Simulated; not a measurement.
## Geometry relaxation, with input and output: ThRhSi

The run: geometry relaxation of ThRhSi (3 atoms in the cell). Method and program: DFT PBEsol, scalar-relativistic, plane waves, PAW, no spin polarisation.

The structure was built on a prototype by a generator; it need not be a known phase. It belongs to a series of runs on one base structure; here: volume 20.332 Å³/atom. Figures and captions count atoms from 1; the log counts them from 0 in places.

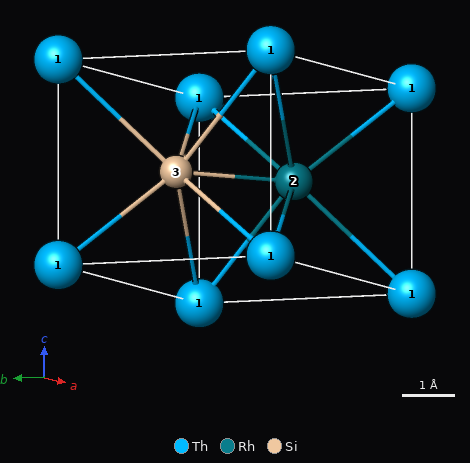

The input geometry (ball-and-stick view of the cell of the calculation, seen at an oblique angle; atoms are numbered from 1 in the order of the input). Near neighbours in the crystal (not all of them lie inside the picture): Th has 6 Rh at 3.15 Å and 6 Si at 3.15 Å; Rh has 3 Si at 2.40 Å and 6 Th at 3.15 Å; Si has 3 Rh at 2.40 Å and 6 Th at 3.15 Å.

Input
```yaml
crystal:
  lattice:
    - [4.1604747879, 0.0, 0.0]
    - [-2.0802373939, 3.6030768581, 0.0]
    - [0.0, 0.0, 4.0690064362]
  atoms:
    - { symbol: Th, position: [0.0, 0.0, 0.0] }
    - { symbol: Rh, position: [0.6666666667, 0.3333333333, 0.5] }
    - { symbol: Si, position: [0.3333333333, 0.6666666667, 0.5] }
basis:
  ecutwfc: 420
  ecutrho_ratio: 4
kpoints:
  mp_grid: { grid: [6, 6, 4] }
hamiltonian:
  xc: pbesol
scf:
  occupations: { method: gaussian, width: 0.05 }
output:
  forces: true
  stress: true
  eigenvalues: true
relax:
  f_tol: 0.04
  max_steps: 40
  cell: { stress_tol: 0.4, fix: [volume] }
```

Command:
```bash
dft run input.yaml --threads 4 --pin off --max-ram 4096MiB --backend cpu --events-out ev --progress --plain --runs-dir out
```

What the program printed
```
Engine: dft, aarch64-unknown-linux-gnu
Pseudopotentials: kind: paw
Pseudopotential: Th, paw, valence charge 12, recommended cutoff 420 eV (normal), Th.paw
Pseudopotential: Rh, paw, valence charge 17, recommended cutoff 420 eV (normal), Rh.paw
Pseudopotential: Si, paw, valence charge 4, recommended cutoff 420 eV (normal), Si.paw
Functional definition: PBEsol
  exchange = pbesol_x
  correlation = pbesol_c
Crystal: 3 atoms, lattice volume = 60.996 Å³
Basis set: ecut = 420 eV, 1183 PW (Γ), exchange–correlation on 60×60×60 points (8 copies of the dense FFT grid, shifted against one another)
Bands: 21, of which v1, the nominal top of the filled ones, is band 17 counted from 1 (16 counted from 0)
Symmetry: 12 space group operations
Space group: P-6m2 (ITA 187), of the structure as read, at distance tolerance 3.9e-5 Å
k-points: 21 of 144 (time reversal used)
Non-local potential: Th, projectors of the file, l = 0: 3, l = 1: 2, l = 2: 2, l = 3: 3
Non-local potential: Rh, projectors of the file, l = 0: 3, l = 1: 2, l = 2: 2, l = 3: 1
Non-local potential: Si, projectors of the file, l = 0: 2, l = 1: 2, l = 2: 2
PAW form: soft (Blöchl's): semilocal exchange-correlation on the pseudo side does not see the compensation charge
PAW frozen core: Th, regenerated for the run's functional, and the local potential with it (the file was generated under x = pbe(κ = 0.804, μ = 0.2195149727645171), c = pbe(β = 0.06672455060314922))
PAW frozen core: Rh, regenerated for the run's functional, and the local potential with it (the file was generated under x = pbe(κ = 0.804, μ = 0.2195149727645171), c = pbe(β = 0.06672455060314922))
PAW frozen core: Si, regenerated for the run's functional, and the local potential with it (the file was generated under x = pbe(κ = 0.804, μ = 0.2195149727645171), c = pbe(β = 0.06672455060314922))
PAW one-centre angular grid: Th, 590 points (default); XC on 64 Gauss nodes
PAW one-centre angular grid: Rh, 590 points (default); XC on 64 Gauss nodes
PAW one-centre angular grid: Si, 110 points (default); XC on 64 Gauss nodes
Initial density: superposition of atomic densities (neutral atoms: chi_scale 0, normalization atom), corrected by the library's trained network
Initial wavefunctions: pseudopotential atomic-orbital guess
Functional: x = pbesol(κ = 0.804, μ = 0.12345679012345678), c = pbesol(β = 0.046)
SCF iter   1: F=—  HF=-20019.199719 eV  |F-HF|=—  |Δ(HF+E_count)|=         —  Δρ=7.41e-3  dr2=5.17e-2  ethr=1.77e-3  ⟨swp⟩=4.8  Hψ=1831  notcnv=0
preconditioner: auto → Kerker (q_TF=auto, 2.463 Å⁻¹)  [metal: Δε(μ)=0.025 eV  Ē_g=8.462 eV  σ=0.050 eV  W_gap=0.27  n_scr=20 (ndim 8)  ℏωp=22.8 eV  f_vac=0.000  D(μ)=3.58/eV (n_scr^D=28)]
SCF iter   2: F=—  HF=-20019.195637 eV  |F-HF|=—  |Δ(HF+E_count)|=   4.08e-3  Δρ=3.05e-3  dr2=7.92e-3  ethr=1.57e-4  ⟨swp⟩=2.0  Hψ=676  notcnv=0  defer=8
SCF iter   3: F=—  HF=-20019.194704 eV  |F-HF|=—  |Δ(HF+E_count)|=   9.32e-4  Δρ=9.41e-4  dr2=7.09e-4  ethr=2.40e-5  ⟨swp⟩=2.4  Hψ=600  notcnv=0  defer=8
SCF iter   4: F=—  HF=-20019.194543 eV  |F-HF|=—  |Δ(HF+E_count)|=   1.61e-4  Δρ=2.00e-4  dr2=3.51e-5  ethr=2.15e-6  ⟨swp⟩=2.1  Hψ=600  notcnv=0  defer=8
SCF iter   5: F=—  HF=-20019.194536 eV  |F-HF|=—  |Δ(HF+E_count)|=   6.70e-6  Δρ=6.19e-5  dr2=2.93e-6  ethr=1.06e-7  ⟨swp⟩=2.2  Hψ=600  notcnv=0  defer=8
SCF iter   6: F=-20019.194536 eV  HF=-20019.194536 eV  |F-HF|=8.99e-9  |Δ(HF+E_count)|=   3.40e-7  Δρ=9.60e-6  dr2=4.68e-8  ethr=3.03e-10  ⟨swp⟩=6.0  Hψ=2243  notcnv=0
SCF 1 converged in 6 iterations: F = -20019.194536 eV  dr2 = 4.68e-8
  greatest PAW one-centre occupation: 1.000 electrons in one spin orbital (limit 2), on the Rh atom at site 1 (counted from 0), in its partial waves of l = 0
relax step   1: F+E_penalty+E_count = -20019.19453604 eV  Δ(F+E_penalty+E_count) = +0.000e0 eV  max|allowed force component| = 1.326e-16 eV/Å  Δτ_max = 0.0000 Å  P = -0.558 GPa  Ω = 60.996 Å³  fix = [volume]  reactions: volume -0.558 GPa  (6 SCF iters, dr2 threshold 1.00e-7 eV, accepted)
Initial density: handed on by an earlier stage of this run
Initial wavefunctions: those handed on with the density
iter 1 solved again at ethr=3.57e-6 eV; its pass at ethr=3.10e-3 eV (dr2=1.18e-3 eV) is discarded
SCF iter   1: F=—  HF=-20019.198530 eV  |F-HF|=—  |Δ(HF+E_count)|=         —  Δρ=1.11e-3  dr2=1.29e-3  ethr=3.57e-6  ⟨swp⟩=2.0  Hψ=3030  notcnv=0
preconditioner: auto → Kerker (q_TF=auto, 2.463 Å⁻¹)  [metal: Δε(μ)=0.048 eV  Ē_g=8.508 eV  σ=0.050 eV  W_gap=0.48  n_scr=20 (ndim 8)  ℏωp=22.8 eV  f_vac=0.000  D(μ)=3.31/eV (n_scr^D=28)]
SCF iter   2: F=—  HF=-20019.198283 eV  |F-HF|=—  |Δ(HF+E_count)|=   2.47e-4  Δρ=6.19e-4  dr2=4.19e-4  ethr=3.57e-6  ⟨swp⟩=1.1  Hψ=449  notcnv=0
preconditioner: auto → Resta (q_TF=auto, 2.463 Å⁻¹)  ε∞=8.2  [insulator: Δε(μ)=0.051 eV  Ē_g=8.506 eV  σ=0.050 eV  W_gap=0.51  n_scr=20 (ndim 8)  ℏωp=22.8 eV  f_vac=0.000  D(μ)=3.41/eV (n_scr^D=28)  ε∞_Penn≈8.2]
SCF iter   3: F=—  HF=-20019.198210 eV  |F-HF|=—  |Δ(HF+E_count)|=   7.35e-5  Δρ=6.72e-4  dr2=4.48e-4  ethr=1.27e-6  ⟨swp⟩=2.0  Hψ=603  notcnv=0
SCF iter   4: F=—  HF=-20019.198152 eV  |F-HF|=—  |Δ(HF+E_count)|=   5.80e-5  Δρ=9.90e-5  dr2=3.38e-6  ethr=1.27e-6  ⟨swp⟩=2.0  Hψ=560  notcnv=0
SCF iter   5: F=—  HF=-20019.198151 eV  |F-HF|=—  |Δ(HF+E_count)|=   7.92e-7  Δρ=1.64e-5  dr2=7.49e-8  ethr=1.02e-8  ⟨swp⟩=2.1  Hψ=663  notcnv=0
SCF iter   6: F=-20019.198151 eV  HF=-20019.198151 eV  |F-HF|=2.00e-9  |Δ(HF+E_count)|=  8.84e-10  Δρ=3.24e-6  dr2=6.51e-9  ethr=2.27e-10  ⟨swp⟩=2.7  Hψ=1598  notcnv=0
SCF 2 converged in 6 iterations: F = -20019.198151 eV  dr2 = 6.51e-9
relax step   2: F+E_penalty+E_count = -20019.19815110 eV  Δ(F+E_penalty+E_count) = -3.615e-3 eV  max|allowed force component| = 1.156e-16 eV/Å  Δτ_max = 0.0000 Å  P = -0.807 GPa  Ω = 60.996 Å³  energy of the carried Pulay correction = -8.410e-6 eV  fix = [volume]  reactions: volume -0.807 GPa  (6 SCF iters, dr2 threshold 3.00e-7 eV, accepted)
Basis set: ecut = 420 eV, 1183 PW (Γ), exchange–correlation on 60×60×54 points (8 copies of the dense FFT grid, shifted against one another)
Initial wavefunctions: pseudopotential atomic-orbital guess (no wavefunctions were taken with the density)
iter 1 solved again at ethr=2.97e-7 eV; its pass at ethr=3.10e-3 eV (dr2=9.81e-5 eV) is discarded
SCF iter   1: F=—  HF=-20019.198159 eV  |F-HF|=—  |Δ(HF+E_count)|=         —  Δρ=9.58e-5  dr2=1.28e-7  ethr=2.97e-7  ⟨swp⟩=3.1  Hψ=3002  notcnv=0
preconditioner: auto → Resta (q_TF=auto, 2.463 Å⁻¹)  ε∞=8.2  [insulator: Δε(μ)=0.049 eV  Ē_g=8.507 eV  σ=0.050 eV  W_gap=0.50  n_scr=20 (ndim 8)  ℏωp=22.8 eV  f_vac=0.000  D(μ)=3.50/eV (n_scr^D=28)  ε∞_Penn≈8.2]
SCF iter   2: F=—  HF=-20019.198157 eV  |F-HF|=—  |Δ(HF+E_count)|=   1.97e-6  Δρ=4.85e-5  dr2=3.36e-8  ethr=3.87e-10  ⟨swp⟩=3.0  Hψ=873  notcnv=0
iter 3 did not close the SCF: its close was put off for the readings that it lacked (scf_convergence_deferred on its scf_iter line)
SCF iter   3: F=-20019.198158 eV  HF=-20019.198158 eV  |F-HF|=6.04e-10  |Δ(HF+E_count)|=   5.20e-7  Δρ=1.56e-6  dr2=1.11e-9  ethr=1.02e-10  ⟨swp⟩=1.0  Hψ=442  notcnv=0
iter 4 did not close the SCF: its close was put off for the readings that it lacked (scf_convergence_deferred on its scf_iter line)
SCF iter   4: F=-20019.198158 eV  HF=-20019.198158 eV  |F-HF|=2.91e-11  |Δ(HF+E_count)|=  4.37e-11  Δρ=4.41e-7  dr2=1.13e-10  ethr=3.38e-12  ⟨swp⟩=2.0  Hψ=623  notcnv=0
iter 5 did not close the SCF: its close was put off for the readings that it lacked (scf_convergence_deferred on its scf_iter line)
SCF iter   5: F=-20019.198158 eV  HF=-20019.198158 eV  |F-HF|=1.82e-11  |Δ(HF+E_count)|=  3.64e-12  Δρ=1.33e-7  dr2=1.11e-11  ethr=1.00e-12  ⟨swp⟩=1.1  Hψ=444  notcnv=0
SCF iter   6: F=-20019.198158 eV  HF=-20019.198158 eV  |F-HF|=3.64e-12  |Δ(HF+E_count)|=  3.64e-12  Δρ=4.20e-8  dr2=7.98e-13  ethr=1.00e-12  ⟨swp⟩=2.2  Hψ=1201  notcnv=0
SCF 3 converged in 6 iterations: F = -20019.198158 eV  dr2 = 7.98e-13
relax step   3: F+E_penalty+E_count = -20019.19815786 eV  Δ(F+E_penalty+E_count) = -6.761e-6 eV  max|allowed force component| = 1.187e-16 eV/Å  Δτ_max = 0.0000 Å  P = -0.806 GPa  Ω = 60.996 Å³  fix = [volume]  reactions: volume -0.806 GPa  stress off target by 2.87e-1 GPa on what of the cell is left free  SCF on the basis re-selected at this cell (its energy is not comparable with the rows above)  (6 SCF iters)
```

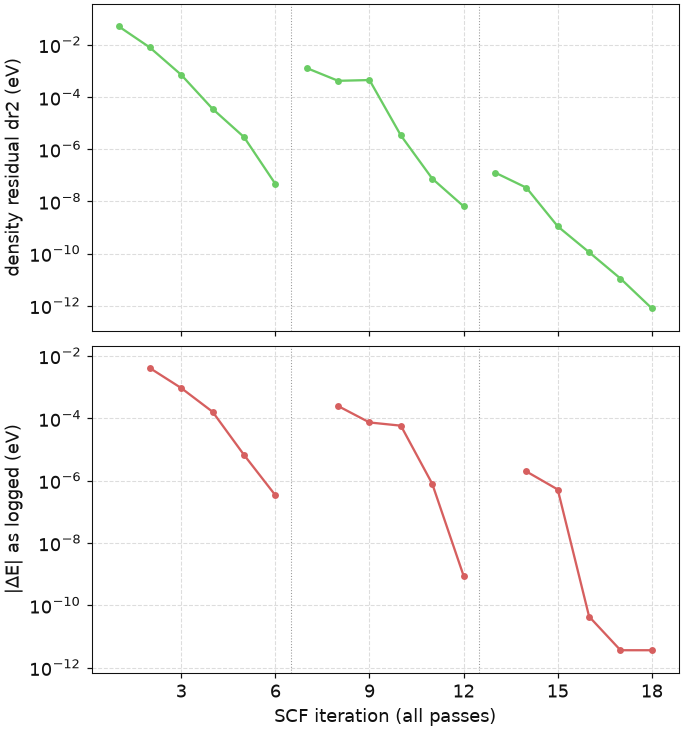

Convergence of the self-consistent field: density residual dr2 and size of the energy change against the SCF iteration. The dotted lines part the SCF passes of the relaxation: geometry steps, rejected trials and re-solves on a re-selected basis. The passes take 6, 6 and 6 iterations.

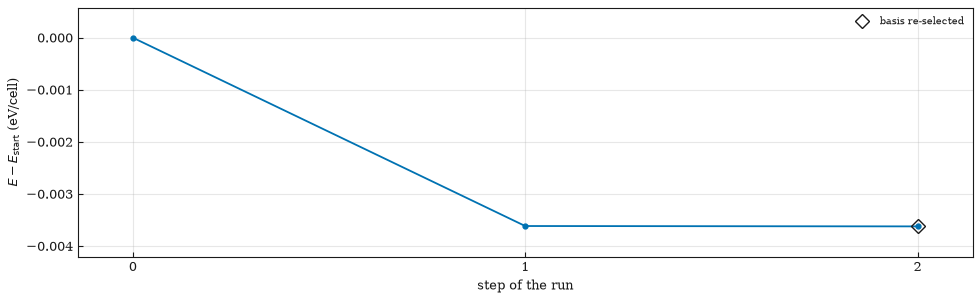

Progress of the relaxation, step by step (the first geometry is step 0 here and step 1 in the log).

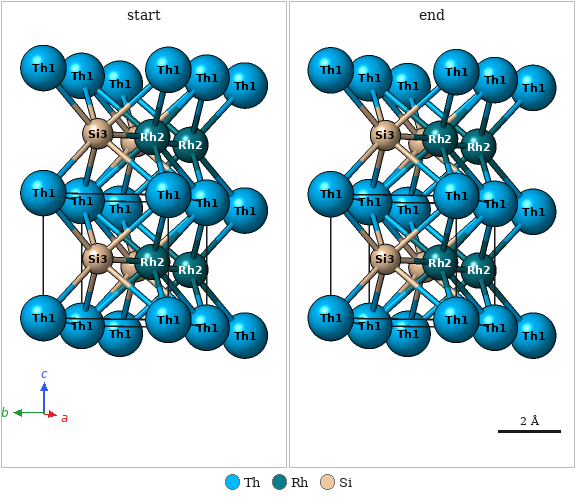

Before (left) and after (right) the relaxation, at one scale (ball-and-stick view of the cell of the calculation, repeated 2 × 1 × 2, seen at an oblique angle). Over 1 geometry step the energy falls by 3.6 meV per cell of the calculation. All forces vanish by symmetry, so only the cell relaxes. The pressure goes from −0.56 to −0.81 GPa. No atom moves by more than 0.005 Å relative to the cell. The drawn cell changes at constant volume: a = b 4.160 → 4.180 Å (+0.5 %), c 4.069 → 4.031 Å (−0.9 %). Among the contacts that change: Rh2–Si3 2.402 → 2.413 Å. The space group stays P-6m2 (No. 187). A last SCF at the same geometry on a re-selected plane-wave basis shifts the energy by next to nothing (0.0 meV per cell of the calculation). (Atoms are counted from 1 in the order of the input.)

```
basis re-selected at this cell: Δ(F+E_penalty+E_count) = -6.761e-6 eV, ΔP = +0.001 GPa vs the last step (what re-selecting the basis moved, of the pressure what is left beyond the Pulay correction that the steps carried, after the strain that the cell walked since its last selection, with what the two solves' SCF thresholds leave and, on support functions, any second-order correction that the steps lacked; it is no measure of the basis error at this ecutwfc). The dense FFT grid was sized anew with the basis: this SCF ran on 30×30×27 points, the steps before it on 30×30×30, so part of this shift can come from that change (see relax.cell in the input reference). This SCF's stress stands 2.87e-1 GPa from its target on what of the cell is left free (relax.cell.stress_tol is 4.00e-1 GPa) and its largest allowed force component is 1.19e-16 eV/Å (relax.f_tol is 4.00e-2 eV/Å): within both
SCF converged after 6 iterations
Free energy (F): -20019.198158 eV
Harris-Foulkes:  -20019.198158 eV  (|F-HF|=3.64e-12)
Internal energy: -20019.193785 eV  (E = F + TS)
E sigma→0 (E₀):  -20019.195971 eV
Entropy (-TS):   -0.004373 eV (-1.458 meV/atom)
Fermi energy:    15.333146 eV
--- Per-component energies (eV) ---
  E_band       = -160.899694
  E_kinetic    = 843.719615
  E_local      = -2791.992441  (includes V_loc(G=0)·N_el)
  E_nonlocal   = 543.158416
  E_hartree    = 1036.394912
  E_xc         = -663.611489
  E_vxc        = -505.589278  (∫ρ·V_xc dr)
  E_paw        = -15897.289278  (= ΣΔE_a)
  E_vpaw       = -322.986640  (= ΣTr[D̂ρ^β])
  E_aug_tail   = 0.000852  (compensation charges beyond the density's cutoff)
  E_ewald      = -3090.019460
  E_core_change = 0.445089  (= ΣΔE_core)
  E_smearing   = -0.004373  (= −TS)
  E_closure    = -0.000000  (closes the sum)
  Σ components = -20019.198158   (vs F -20019.198158, Δ=0.00e0)
--- Forces (eV/Å), atoms counted from 1 ---
  atom   1  Th     0.00000000     0.00000000     0.00000000
  atom   2  Rh    -0.00000000    -0.00000000     0.00000000
  atom   3  Si    -0.00000000    -0.00000000     0.00000000
  max |Σ_I F_I| component: 1.48e-16 eV/Å
--- Stress (GPa, compression-positive) ---
       -0.662736       0.000000       0.000000
        0.000000      -0.662736       0.000000
        0.000000       0.000000      -1.093199
  P = ⅓ Tr σ = -0.8062 GPa (-8.062 kbar)
--- Band table (eV; the first three rows and the last of 21) ---
  k-point 0: bands = ["-62.7537", "-30.7556", "-30.7556", "-30.6259", "-23.8728", "-1.6568", "-1.6528", "-1.6528", "6.0258", "11.2920", "11.2920", "11.4848", "12.8532", "12.8532", "15.2113", "15.4419", "15.5434", "15.5434", "17.7774", "17.8227", "17.8227"]
  k-point 1: bands = ["-62.7536", "-30.7554", "-30.7554", "-30.6285", "-23.8612", "-2.0243", "-1.6236", "-1.6236", "6.8876", "11.0682", "11.0682", "11.5768", "12.7126", "12.7126", "14.0940", "15.8437", "15.8437", "16.1715", "17.4693", "17.8015", "17.8015"]
  k-point 2: bands = ["-62.7536", "-30.7553", "-30.7553", "-30.6310", "-23.8494", "-2.3488", "-1.5941", "-1.5941", "8.0063", "10.9099", "10.9099", "10.9229", "12.4380", "12.4380", "13.7951", "16.4776", "16.4776", "16.5538", "17.7297", "17.8757", "17.8757"]
  k-point 20: bands = ["-62.7535", "-30.7584", "-30.7580", "-30.6289", "-23.8303", "-2.1079", "-2.0114", "-1.9300", "7.6461", "10.7539", "12.3753", "12.4214", "12.7568", "13.4797", "13.7595", "14.5707", "14.7996", "15.7129", "17.5106", "17.5609", "17.7347"]
--- Relaxed structure (2 steps of the walk, 2 accepted, 1 SCFs on fresh bases) ---
  F+E_penalty+E_count = -20019.19815786 eV   max|allowed force component| = 1.187e-16 eV/Å   (the final SCF, on the basis selected at the relaxed cell)
  cell:  # Å, volume = 60.9965 Å³
    - [4.179864006447959, -2.9002055592536172e-11, 0.0]
    - [-2.0899320031988635, 3.619868413962637, 0.0]
    - [0.0, 0.0, 4.0313440292723675]
  atoms:
    - { symbol: Th, position: [4.912439792164406e-34, 6.533067345421003e-34, 0.0] }
    - { symbol: Rh, position: [0.6666666666666666, 0.33333333333333326, 0.49999999999999994] }
    - { symbol: Si, position: [0.3333333333333333, 0.6666666666666665, 0.49999999999999994] }
```

Trajectory as extended XYZ (Å, eV, eV/Å), 3 frames, from step=1 to step=3
```
3
Lattice="4.1605 0.0000 0.0000 -2.0802 3.6031 0.0000 0.0000 0.0000 4.0690" Properties=species:S:1:pos:R:3:forces:R:3 step=1 energy=-20019.19454 pressure_GPa=-0.56
Th    0.0000    0.0000    0.0000    0.0000   0.0000   0.0000
Rh    2.0802    1.2010    2.0345    0.0000   0.0000   0.0000
Si    0.0000    2.4021    2.0345    0.0000   0.0000   0.0000
3
Lattice="4.1799 0.0000 0.0000 -2.0899 3.6199 0.0000 0.0000 0.0000 4.0313" Properties=species:S:1:pos:R:3:forces:R:3 step=2 energy=-20019.19815 pressure_GPa=-0.81
Th    0.0000    0.0000    0.0000    0.0000   0.0000   0.0000
Rh    2.0899    1.2066    2.0157    0.0000   0.0000   0.0000
Si    0.0000    2.4132    2.0157    0.0000   0.0000   0.0000
3
Lattice="4.1799 0.0000 0.0000 -2.0899 3.6199 0.0000 0.0000 0.0000 4.0313" Properties=species:S:1:pos:R:3:forces:R:3 step=3 energy=-20019.19816 pressure_GPa=-0.81
Th    0.0000    0.0000    0.0000    0.0000   0.0000   0.0000
Rh    2.0899    1.2066    2.0157    0.0000   0.0000   0.0000
Si    0.0000    2.4132    2.0157    0.0000   0.0000   0.0000
```

Key numbers

- outcome: converged
- space group (tolerance 0.01 Å): P-6m2 (187)
- electrons treated: 33
- free energy: −20019.1982 eV
- Fermi energy: 15.333 eV
- gap on the k-point mesh: none (metallic)
- pressure: −0.81 GPa
- final volume: 61.00 Å³
- largest force (length of the vector) at the end: under 0.001 eV/Å
- final cell: a = 4.180 Å, b = 4.180 Å, c = 4.031 Å, α = 90.00°, β = 90.00°, γ = 120.00°
- hardware: 4 threads of Arm Neoverse V2, 24 GiB of memory available, shared host
- wall time: 3.4 s (CPU time 11 s)
- peak memory: 0.37 GiB

Remarks

Spin–orbit coupling is left out, which matters for Th.
